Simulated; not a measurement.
KCd

```
K Cd
1.0
     4.19569    0.00000    0.00000
    -2.09784    3.63357    0.00000
     0.00000    0.00000    5.61887
K Cd
1 1
Cartesian
  0.0000 2.4224 2.8094
  0.0000 0.0000 0.0000
```

Space group P-6m2; a structure generated by program, which may or may not match a known phase; computed without spin polarisation.

These are results of DFT PBE, scalar-relativistic, plane waves, PAW, not measurements.

### What can the converged valence pseudo-density and electron localisation function tell about the bonding?

K–Cd (3.71 Å): ρ is about 0.05 e/Å³ halfway, with its minimum of 0.04 e/Å³ about 1.7 Å from K; the ELF is about 0.15 at the midpoint; no shared electron pair shows on this line.

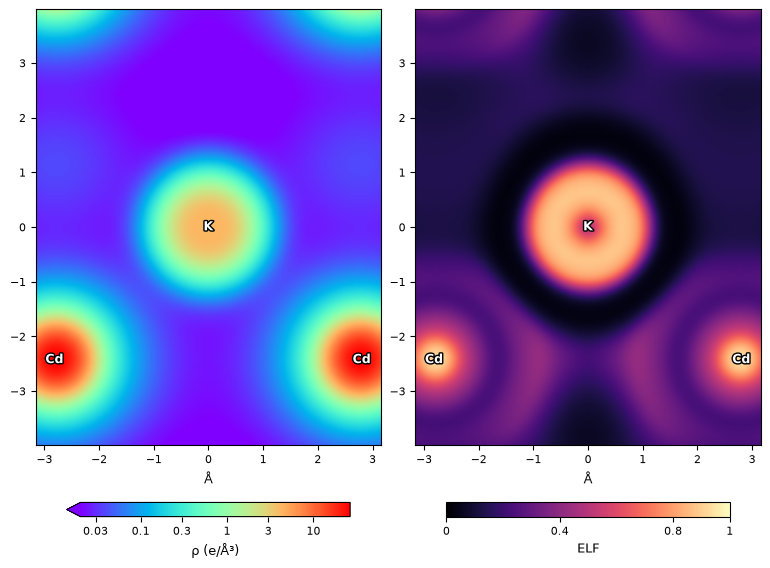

Computed valence pseudo-density and electron localisation function on the (110) plane of the conventional cell, in this order. 

The density is the valence pseudo-density of a PAW calculation; it isn't the true density close to the nuclei.

Run time: the PBE cell relaxation behind this (2 atoms in its input) took 8.4 min of wall time on one thread of Intel Xeon at 2.5 GHz (Skylake/Cascade Lake), with a peak memory of 0.69 GiB. The host was shared, and the program was a development build.
